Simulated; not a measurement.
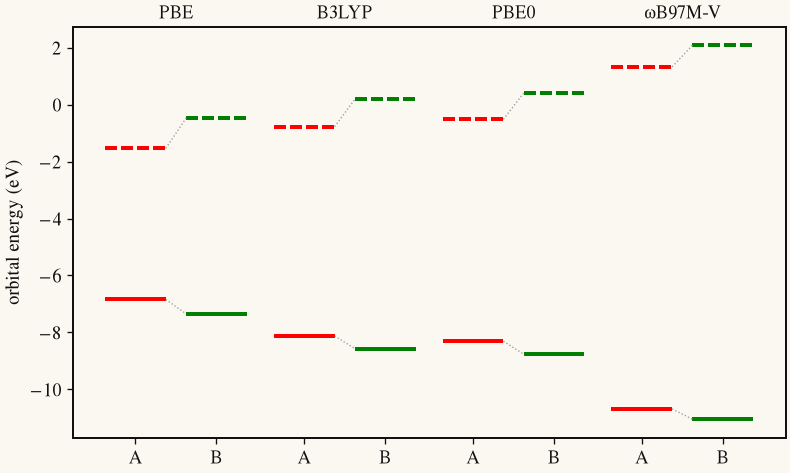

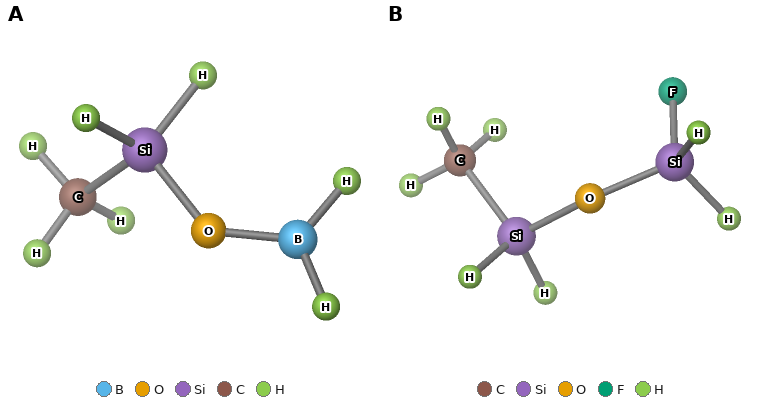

One change: A, CH₇BOSi (SMILES BO[SiH2]C), becomes B, CH₇FOSi₂ (SMILES C[SiH2]O[SiH2]F). BH₂ on O is replaced by SiH₂F (bound through Si). HOMO (solid) and LUMO (dashed) computed in def2-TZVPP at PBE0-D4/def2-TZVP geometries, both minima by their frequencies, gas phase. Empty levels above zero depend strongly on the basis.

> What does the change do to HOMO and LUMO?

PBE: the HOMO falls by 0.50 eV, the LUMO rises by 1.06 eV, and the separation goes from 5.31 to 6.87 eV. B3LYP: the HOMO falls by 0.44 eV, the LUMO rises by 0.96 eV, and the separation goes from 7.35 to 8.75 eV. PBE0: the HOMO falls by 0.45 eV, the LUMO rises by 0.92 eV, and the separation goes from 7.79 to 9.17 eV. ωB97M-V: the HOMO falls by 0.37 eV, the LUMO rises by 0.76 eV, and the separation goes from 12.01 to 13.13 eV.

> Do the functionals agree on the effect?

They agree on the direction for both levels; the HOMO shift lies between −0.50 and −0.37 eV and the LUMO shift between 0.76 and 1.06 eV, while the separations themselves differ by up to 6.7 eV between functionals.

Caveats: one conformer of each flexible molecule.
